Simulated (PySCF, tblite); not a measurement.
# CH₇Cl₃Ge₃: geometry, infrared bands and NMR shifts

What infrared bands and NMR shifts should CH₇Cl₃Ge₃ (`Cl[CH](Cl)[GeH2][Ge@H]([Cl])[GeH3]`) show?

Programs: tblite 0.8.0 and PySCF 2.14.0, with density-fitted response routines of our own. Each step states its level of theory. These are calculated values for one molecule in the gas phase, unless marked as measured. Atoms are numbered from 0 throughout.

## (1) The starting structure

14 atoms, charge 0, multiplicity 1; geometry from: force field or distance geometry start.

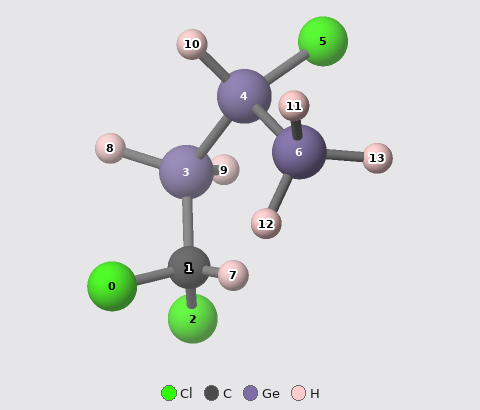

The starting geometry (chlorine green, carbon dark grey, germanium purple, hydrogen pink), atoms numbered.

## (2) Optimising the geometry with GFN2-xTB

Job settings and geometry (Å):

```
{"job": {"kind": "relax", "xc": "GFN2-xTB", "basis": "xTB"}, "charge": 0, "multiplicity": 1}
Cl    -1.950000    -1.764400     1.764100
C     -1.742000    -1.217600     0.086100
Cl    -3.227100    -1.536300    -0.819500
Ge    -1.470600     0.700600     0.090400
Ge     0.813100     1.337200     0.035500
Cl     1.151100     2.606000    -1.685900
Ge     2.323900    -0.484800    -0.127000
H     -0.854500    -1.712900    -0.340700
H     -2.127100     1.320200     1.356300
H     -2.130700     1.223400    -1.200100
H      1.133200     2.127900     1.312800
H      3.600800    -0.169800     0.703200
H      1.687000    -1.812900     0.401700
H      2.792000    -0.617200    -1.599000
```

The run is started by

```bash
$ OMP_NUM_THREADS=1 python probes_run.py task.json out
```

One launch serves the whole session: the jobs run in the order shown.

Log:

```text
step      E/eV     max force
  0    -685.39603    1.608
  1    -685.47990    0.951
  2    -685.58310    0.598
  3    -685.60434    0.452
  4    -685.64816    0.271
  5    -685.65685    0.281
  6    -685.67330    0.273
  7    -685.68390    0.357
  8    -685.69990    0.408
  9    -685.71014    0.301
 10    -685.71625    0.147
 11    -685.71875    0.121
 12    -685.72036    0.111
 13    -685.72192    0.097
 14    -685.72350    0.099
 15    -685.72485    0.110
 16    -685.72586    0.091
 17    -685.72658    0.082
 18    -685.72710    0.075
 19    -685.72756    0.078
 20    -685.72805    0.077
 21    -685.72859    0.074
 22    -685.72914    0.071
 23    -685.72962    0.060
 24    -685.73010    0.060
 25    -685.73074    0.079
 26    -685.73169    0.110
 27    -685.73294    0.111
 28    -685.73437    0.132
 29    -685.73610    0.138
 30    -685.73834    0.185
 31    -685.74092    0.190
 32    -685.74394    0.154
 33    -685.74783    0.197
 34    -685.75286    0.196
 35    -685.75876    0.199
 36    -685.76377    0.188
 37    -685.75015    0.727
 38    -685.76809    0.180
 39    -685.76981    0.113
 40    -685.77155    0.106
 41    -685.77611    0.172
 42    -685.77862    0.172
 43    -685.78118    0.128
 44    -685.78246    0.093
 45    -685.78353    0.085
 46    -685.78489    0.110
 47    -685.78659    0.139
 48    -685.78792    0.112
 49    -685.78870    0.059
 50    -685.78916    0.067
 51    -685.78961    0.061
 52    -685.79024    0.069
 53    -685.79102    0.077
 54    -685.79176    0.063
 55    -685.79225    0.047
 56    -685.79253    0.047
 57    -685.79278    0.044
 58    -685.79321    0.054
 59    -685.79369    0.059
 60    -685.79406    0.052
 61    -685.79425    0.030
 62    -685.79436    0.030
 63    -685.79451    0.044
 64    -685.79473    0.049
 65    -685.79495    0.045
 66    -685.79508    0.029
 67    -685.79515    0.018
 68    -685.79521    0.021
 69    -685.79533    0.030
 70    -685.79556    0.053
 71    -685.79595    0.067
 72    -685.79646    0.072
 73    -685.79687    0.056
 74    -685.79710    0.030
 75    -685.79722    0.031
 76    -685.79734    0.033
 77    -685.79753    0.061
 78    -685.79786    0.088
 79    -685.79842    0.108
 80    -685.79928    0.104
 81    -685.80024    0.083
 82    -685.80093    0.061
 83    -685.80130    0.054
 84    -685.80163    0.063
 85    -685.80221    0.110
 86    -685.80308    0.144
 87    -685.80444    0.152
 88    -685.80614    0.092
 89    -685.80757    0.047
 90    -685.80798    0.058
 91    -685.80855    0.045
 92    -685.80896    0.050
 93    -685.80928    0.045
 94    -685.80955    0.037
 95    -685.80980    0.035
 96    -685.80999    0.034
 97    -685.81019    0.055
 98    -685.81044    0.056
 99    -685.81079    0.037
100    -685.81091    0.024
101    -685.81098    0.028
102    -685.81105    0.028
103    -685.81114    0.025
104    -685.81126    0.021
105    -685.81139    0.022
106    -685.81151    0.023
107    -685.81159    0.018
108    -685.81164    0.015
109    -685.81168    0.015
110    -685.81172    0.016
111    -685.81179    0.024
112    -685.81189    0.032
113    -685.81204    0.032
114    -685.81222    0.039
115    -685.81235    0.031
116    -685.81242    0.017
117    -685.81247    0.021
118    -685.81255    0.029
119    -685.81269    0.046
120    -685.81295    0.065
121    -685.81340    0.071
122    -685.81398    0.058
123    -685.81454    0.051
124    -685.81507    0.056
125    -685.81545    0.059
126    -685.81568    0.038
127    -685.81585    0.038
128    -685.81594    0.024
129    -685.81602    0.019
130    -685.81608    0.026
131    -685.81615    0.028
132    -685.81620    0.019
133    -685.81624    0.013
134    -685.81627    0.013
135    -685.81630    0.017
136    -685.81633    0.017
137    -685.81636    0.012
138    -685.81638    0.012
139    -685.81640    0.011
140    -685.81643    0.014
141    -685.81647    0.017
142    -685.81651    0.016
143    -685.81654    0.010
144    -685.81655    0.010
145    -685.81657    0.011
146    -685.81659    0.011
147    -685.81661    0.012
148    -685.81663    0.012
149    -685.81665    0.011
150    -685.81668    0.015
151    -685.81671    0.018
152    -685.81674    0.018
153    -685.81678    0.013
154    -685.81681    0.016
155    -685.81685    0.015
156    -685.81689    0.018
157    -685.81694    0.022
158    -685.81700    0.017
159    -685.81703    0.013
160    -685.81705    0.012
161    -685.81708    0.011
162    -685.81710    0.016
163    -685.81713    0.017
164    -685.81717    0.015
165    -685.81722    0.020
166    -685.81727    0.026
167    -685.81735    0.030
168    -685.81749    0.035
169    -685.81781    0.057
170    -685.81819    0.130
171    -685.81916    0.140
172    -685.82124    0.160
173    -685.81887    0.344
174    -685.81981    0.289
175    -685.82698    0.122
176    -685.83097    0.147
177    -685.82983    0.320
178    -685.83624    0.129
179    -685.83966    0.125
180    -685.84655    0.221
181    -685.85065    0.116
182    -685.85393    0.127
183    -685.85518    0.112
184    -685.85702    0.122
185    -685.85719    0.128
186    -685.85836    0.103
187    -685.85903    0.061
188    -685.85980    0.051
189    -685.86074    0.064
190    -685.86131    0.064
191    -685.86226    0.069
192    -685.86344    0.076
193    -685.86470    0.097
194    -685.86577    0.120
195    -685.86667    0.101
196    -685.86758    0.083
197    -685.86845    0.100
198    -685.86959    0.107
199    -685.87050    0.077
200    -685.87112    0.047
201    -685.87139    0.028
202    -685.87154    0.026
203    -685.87167    0.022
204    -685.87186    0.025
205    -685.87199    0.023
206    -685.87214    0.018
207    -685.87220    0.014
208    -685.87223    0.012
209    -685.87226    0.013
210    -685.87230    0.016
211    -685.87233    0.022
212    -685.87237    0.022
213    -685.87241    0.017
214    -685.87245    0.013
215    -685.87249    0.017
216    -685.87253    0.017
217    -685.87256    0.014
218    -685.87259    0.012
219    -685.87260    0.009
```

Hardware: 1 thread of Arm Neoverse V2, shared host.

Step by step: (not every step is listed)

| step | energy from step 0 (eV) | largest force (eV/Å) |
| --- | --- | --- |
| 0 | 0.0000 | 1.6078 |
| 1 | -0.0839 | 0.9509 |
| 2 | -0.1871 | 0.5983 |
| 3 | -0.2083 | 0.4518 |
| 4 | -0.2521 | 0.2705 |
| 5 | -0.2608 | 0.2805 |
| 6 | -0.2773 | 0.2734 |
| 7 | -0.2879 | 0.3569 |
| 8 | -0.3039 | 0.4084 |
| 28 | -0.3383 | 0.1316 |
| 48 | -0.3919 | 0.1125 |
| 68 | -0.3992 | 0.0206 |
| 88 | -0.4101 | 0.0919 |
| 108 | -0.4156 | 0.0148 |
| 128 | -0.4199 | 0.0240 |
| 148 | -0.4206 | 0.0118 |
| 168 | -0.4215 | 0.0349 |
| 188 | -0.4638 | 0.0512 |
| 208 | -0.4762 | 0.0122 |
| 214 | -0.4764 | 0.0126 |
| 215 | -0.4765 | 0.0166 |
| 216 | -0.4765 | 0.0166 |
| 217 | -0.4765 | 0.0140 |
| 218 | -0.4766 | 0.0118 |
| 219 | -0.4766 | 0.0088 |

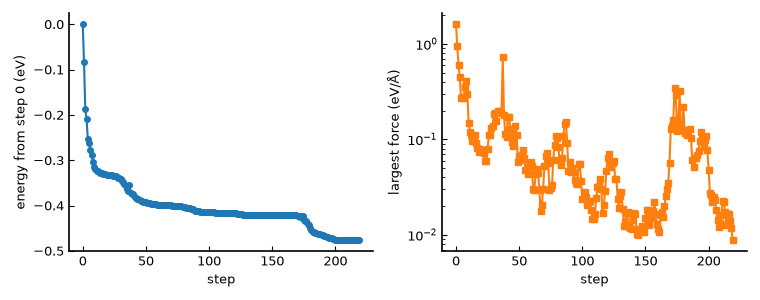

Energy and largest force along the relaxation.

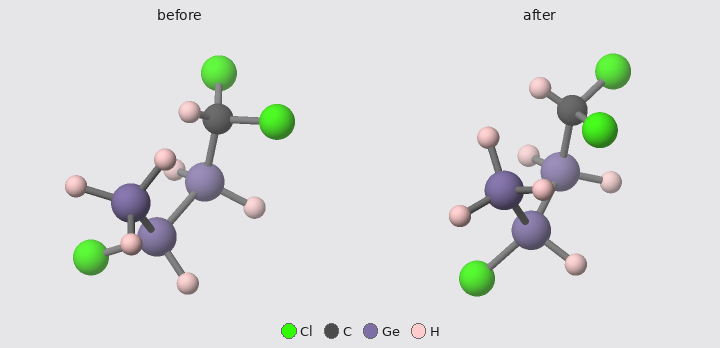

Before and after, at one scale.

Distances of close pairs at the start and the end, largest changes first:

| bond | before (Å) | after (Å) | change (Å) |
| --- | --- | --- | --- |
| Ge3–Ge4 | 2.371 | 2.449 | +0.077 |
| Ge6–H12 | 1.565 | 1.496 | -0.069 |
| C1–Ge3 | 1.937 | 2.001 | +0.064 |
| Ge4–Cl5 | 2.165 | 2.113 | -0.052 |
| Ge6–H11 | 1.555 | 1.505 | -0.050 |
| Ge6–H13 | 1.550 | 1.502 | -0.048 |
| Ge4–Ge6 | 2.372 | 2.420 | +0.047 |
| Ge3–H8 | 1.555 | 1.509 | -0.046 |

The final coordinates are the input of the step that follows.

## (3) Vibrational analysis with GFN2-xTB

Job settings and geometry (Å):

```
{"job": {"kind": "ir", "xc": "GFN2-xTB", "basis": "xTB"}, "charge": 0, "multiplicity": 1}
Cl    -0.647816    -1.589530     1.191888
C     -1.625517    -1.102711    -0.208519
Cl    -3.299630    -1.602524     0.012076
Ge    -1.542386     0.895812    -0.270634
Ge     0.800241     1.344006     0.283445
Cl     1.522949     3.021840    -0.779019
Ge     2.228267    -0.593011     0.029285
H     -1.238105    -1.648291    -1.066670
H     -2.555248     1.295069     0.774045
H     -2.163390     1.287755    -1.597750
H      0.783519     1.817970     1.749541
H      3.581079    -0.214951    -0.510963
H      2.474865    -1.315476     1.315821
H      1.680492    -1.596430    -0.944711
```

Log:

```text
mode    cm-1     km/mol
  1      14.3      0.59
  2      31.6      0.42
  3      66.5      1.47
  4      77.1      1.82
  5      92.9      2.48
  6      93.8      2.18
  7     137.8      3.82
  8     162.1      4.62
  9     199.8      2.14
 10     205.5      0.90
 11     260.1      4.01
 12     269.1      9.24
 13     315.0     21.49
 14     373.0     76.70
 15     393.3     30.55
 16     432.2      9.08
 17     476.2     18.84
 18     542.6    532.82
 19     611.4    313.67
 20     633.7    164.52
 21     652.6     70.63
 22     681.4     25.59
 23     723.5     74.76
 24     771.6    448.50
 25     818.7    230.70
 26     846.4    141.86
 27     869.9     89.45
 28    1088.1      4.92
 29    1160.0     34.37
 30    1684.5    365.32
 31    1858.5    324.35
 32    1912.7    155.50
 33    1955.5    415.02
 34    1998.1    637.35
 35    2036.2    396.48
 36    2944.8      2.07
```

The strongest bands and the atoms that carry them (share of the mass-weighted mode):

| cm⁻¹ | km/mol | atoms |
| --- | --- | --- |
| 543 | 532.8 | H10 39 %, H9 28 % |
| 611 | 313.7 | H10 39 %, H9 29 %, C1 15 % |
| 772 | 448.5 | H13 31 %, H12 29 %, H11 24 % |
| 1684 | 365.3 | H10 98 % |
| 1858 | 324.4 | H9 76 %, H8 22 % |
| 1956 | 415.0 | H8 77 %, H9 22 % |
| 1998 | 637.4 | H11 50 %, H13 47 % |
| 2036 | 396.5 | H12 79 %, H13 14 % |

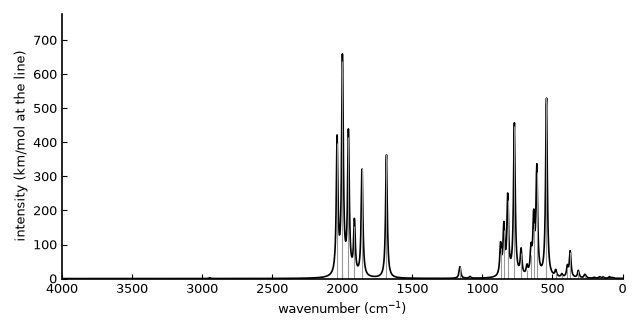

The infrared spectrum from these modes, unscaled. Lines are broadened to a width of 14 cm⁻¹ (Lorentzian).

## (4) Nuclear shieldings: PBE0/pcSseg-1

Same as in step 3 but for these lines:

```diff
@@ -1,2 +1,2 @@
-{"job": {"kind": "ir", "xc": "GFN2-xTB", "basis": "xTB"}, "charge": 0, "multiplicity": 1}
+{"job": {"kind": "nmr", "xc": "PBE0", "basis": "pcSseg-1"}, "charge": 0, "multiplicity": 1}
 Cl    -0.647816    -1.589530     1.191888
```

Level: GIAO PBE0/pcSseg-1 NMR shielding, non-relativistic, gas phase.

Log:

```text
coarse grid: 63680 points
cycle   1  E = -7651.8074122939  dE = -1.389e+00  |g| = 1.476e+00  |ddm| = 3.862e+00
cycle   2  E = -7651.7020391017  dE =  1.054e-01  |g| = 1.541e+00  |ddm| = 1.689e+00
cycle   3  E = -7651.9458422602  dE = -2.438e-01  |g| = 2.154e-01  |ddm| = 1.202e+00
cycle   4  E = -7651.9550277776  dE = -9.186e-03  |g| = 9.805e-02  |ddm| = 2.820e-01
cycle   5  E = -7651.9571366086  dE = -2.109e-03  |g| = 1.480e-02  |ddm| = 8.550e-02
cycle   6  E = -7651.9571926984  dE = -5.609e-05  |g| = 4.169e-03  |ddm| = 2.026e-02
cycle   7  E = -7651.9571966319  dE = -3.934e-06  |g| = 1.351e-03  |ddm| = 4.757e-03
final grid: 123168 points
cycle   8  E = -7651.9571568933  dE = -9.450e-09  |g| = 1.675e-03  |ddm| = 3.218e-03
cycle   9  E = -7651.9571566898  dE =  2.035e-07  |g| = 2.133e-03  |ddm| = 2.840e-03
cycle  10  E = -7651.9571572380  dE = -5.482e-07  |g| = 1.762e-04  |ddm| = 1.573e-03
cycle  11  E = -7651.9571572451  dE = -7.121e-09  |g| = 3.435e-05  |ddm| = 1.722e-04
cycle  12  E = -7651.9571572454  dE = -2.601e-10  |g| = 4.147e-06  |ddm| = 3.201e-05
converged SCF energy = -7651.9571572454

GIAO shielding tensors (ppm)
atom      isotropic    diamagn.    paramagn.     s11        s22        s33       span
  0 Cl     697.988    1147.785    -449.796    436.388    702.232    955.344    518.955
  1 C      113.936     247.184    -133.248     69.504    134.046    138.259     68.756
  2 Cl     703.791    1144.779    -440.989    460.150    655.750    995.471    535.321
  3 Ge    1466.291    2752.745   -1286.454   1367.407   1415.019   1616.447    249.040
  4 Ge    1398.563    2753.923   -1355.360   1227.008   1340.622   1628.058    401.050
  5 Cl    1042.752    1147.536    -104.784    976.055   1061.688   1090.513    114.457
  6 Ge    1616.846    2754.537   -1137.691   1543.155   1629.267   1678.116    134.961
  7 H       26.032      28.832      -2.800     20.984     27.961     29.152      8.168
  8 H       27.086      28.069      -0.983     20.489     23.251     37.518     17.029
  9 H       26.886      27.687      -0.801     19.923     22.273     38.463     18.539
 10 H       25.526      27.247      -1.721     18.420     21.998     36.160     17.739
 11 H       28.005      27.907       0.099     20.401     22.572     41.043     20.643
 12 H       27.958      28.633      -0.674     20.576     23.759     39.539     18.963
 13 H       27.955      28.684      -0.729     20.468     25.204     38.194     17.725
```

It took 74 s on 1 thread of Arm Neoverse V2, shared host; peak memory 1.3 GiB.

Shifts follow as δ = σ(reference) − σ, with reference shieldings (ppm) from runs at the same level and on the same kind of geometry: 1H TMS 31.72, 13C TMS 186.9, 73Ge GeMe4 1331, 35Cl HCl 950. The references are single molecules in the gas phase. Atoms listed in one row are averaged.

| atoms | environment | σ (ppm) | δ (ppm) |
| --- | --- | --- | --- |
| C1 | sp3 CH bonded to 2 Cl and Ge | 113.9 | 73.0 |
| H10 | hydrogen on a germanium bonded to Cl, 2 Ge | 25.53 | 6.19 |
| H7 | hydrogen on an sp3 CH bonded to 2 Cl and Ge | 26.03 | 5.68 |
| H9 | hydrogen on a germanium bonded to C, Ge | 26.89 | 4.83 |
| H8 | hydrogen on a germanium bonded to C, Ge | 27.09 | 4.63 |
| H11, H12, H13 | hydrogen on a germanium bonded to Ge | 27.97 | 3.74 |
| Cl0 | chlorine bonded to C | 698 | 252 |
| Cl2 | chlorine bonded to C | 704 | 246 |
| Cl5 | chlorine bonded to Ge | 1043 | -93 |
| Ge4 | germanium bonded to Cl, 2 Ge, H | 1399 | -68 |
| Ge3 | germanium bonded to C, Ge, 2 H | 1466 | -135 |
| Ge6 | germanium bonded to Ge, 3 H | 1617 | -286 |

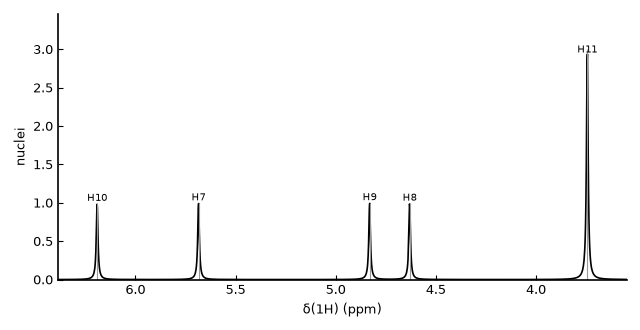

1H lines at the computed shifts, without couplings. Lines are broadened to a width of 0.01 ppm (Lorentzian).

The run also stored atomic charges by several schemes (e):

| atoms | Mulliken | IAO | Hirshfeld | ESP fit |
| --- | --- | --- | --- | --- |
| Cl0 | -0.06 | -0.05 | 0.00 | -0.02 |
| C1 | -0.45 | -0.35 | -0.06 | -0.46 |
| Cl2 | -0.04 | -0.05 | -0.04 | -0.02 |
| Ge3 | 0.29 | 0.39 | 0.22 | 0.25 |
| Ge4 | 0.17 | 0.32 | 0.19 | 0.13 |
| Cl5 | -0.32 | -0.30 | -0.16 | -0.19 |
| Ge6 | 0.00 | 0.22 | 0.19 | 0.17 |

Mulliken charges:

Cl0 -0.06; C1 -0.45; Cl2 -0.04; Ge3 0.29; Ge4 0.17; Cl5 -0.32; Ge6 0.00; H7 0.22; H8 0.05; H9 0.03; H10 0.06; H11 0.02; H12 0.03; H13 0.01

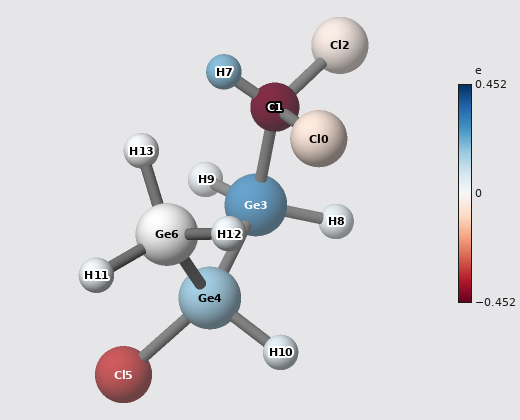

Mulliken charges, as colours on the atoms.

Mayer bond orders: Cl0–C1 0.94, C1–Cl2 1.00, C1–Ge3 0.73, Ge3–Ge4 0.89, Ge4–Cl5 0.94, Ge4–Ge6 0.87.

## (5) Outcome

| quantity | value |
| --- | --- |
| strongest single infrared mode (GFN2-xTB) | 1998 cm⁻¹, 637 km/mol |
| zero-point energy (GFN2-xTB) | 39.2 kcal/mol |
| 13C shifts against TMS (PBE0/pcSseg-1) | 73.0 ppm |
| 1H shifts against TMS (PBE0/pcSseg-1, means over atoms taken as alike) | 6.19, 5.68, 4.83, 4.63, 3.74 ppm |
| 35Cl shifts against HCl (PBE0/pcSseg-1) | 252, 246, -93 ppm |
| 73Ge shifts against GeMe4 (PBE0/pcSseg-1) | -68, -135, -286 ppm |

What this shows: Over 219 steps the energy fell by 0.477 eV; of the close pairs, Ge3–Ge4 changed most, 2.371 to 2.449 Å. No mode is imaginary among the 36: a minimum at this level. The strongest single mode, at 1998 cm⁻¹, moves mainly H11 and H13. GFN2-xTB is a fitted tight-binding method: band positions and strengths are rough. Its intensities can rank the bands wrongly. C1 stands next to heavy halogen, whose spin-orbit shielding this run leaves out, so the computed shift lies too far downfield, most of all for carbon beside Br or I. Spin-orbit coupling is left out, which matters for shieldings and couplings at and beside the heavy atoms.
